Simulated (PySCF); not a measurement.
Input

```
{"job": {"kind": "uv", "xc": "PBE0", "basis": "def2-SVPD", "dynamic": true, "nstates": 6, "ntriplets": 0}, "charge": 0, "multiplicity": 1}
C      3.364522    -0.143747    -0.164813
N      2.011785     0.290859     0.009497
C      1.082510    -0.568239    -0.044001
C     -0.337537    -0.206272     0.126202
C     -0.724094     1.119182     0.365677
C     -2.076064     1.395179     0.517938
C     -2.990690     0.345813     0.426550
C     -2.501707    -0.938012     0.185366
N     -1.210253    -1.213901     0.038432
H      3.955429     0.129006     0.725541
H      3.819517     0.399419    -1.009802
H      3.472110    -1.232137    -0.342447
H      1.256500    -1.648474    -0.220816
H      0.048901     1.887339     0.424494
H     -2.417339     2.416205     0.706227
H     -4.063495     0.515717     0.539618
H     -3.193062    -1.785173     0.107699
```

Run with:

```sh
OMP_NUM_THREADS=1 python probes_run.py task.json out
```

Geometry: PBE0-D3(BJ)/def2-SVP.

Computed with PySCF 2.14.0, PBE0/def2-SVPD, SCF density, gas phase.

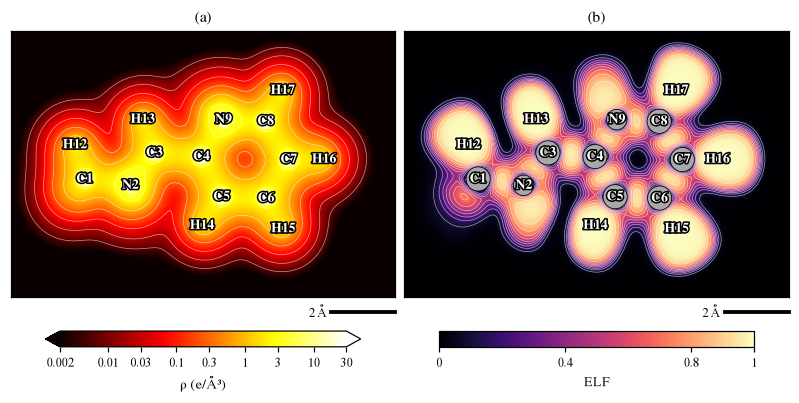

C₇H₈N₂ (SMILES C/N=C/c1ccccn1). (a) electron density; (b) electron localisation function on the plane of atoms N2, C3 and C4. Grey discs cover the atomic cores in the ELF map.

Describe what can be read from this map.

- The plane passes through C, N and H nuclei.
- C–N (1.27 Å): ρ is about 2.8 e/Å³ halfway; the ELF peaks at about 0.90 between the atoms (a multiple bond).
- C–C (1.39 Å): the density is about 2.1 e/Å³ at the midpoint; the ELF peaks at about 0.95 between the atoms (a covalent bond).
- C–H (1.09 Å): ρ is about 2 e/Å³ halfway; the ELF climbs to about 1 towards the hydrogen, as it does in any bond to H; an ordinary covalent bond to hydrogen.
- C–N (1.33 Å): ρ at the midpoint is about 2.5 e/Å³; the ELF peaks at about 0.90 between the atoms, as expected for localised, covalent bonding.
- C–N (1.43 Å): ρ at the midpoint is about 2 e/Å³; the ELF peaks at about 0.95 between the atoms; a covalent bond.
- The ELF also peaks beside N2 and N9, away from the bonds: lone-pair regions.

The TDDFT PBE0/def2-SVPD run behind this (17 atoms in its input) took 31 s of wall time on one thread of AMD EPYC 9B45, with a peak memory of 1 GiB. The host was shared with other jobs, which can slow a run.
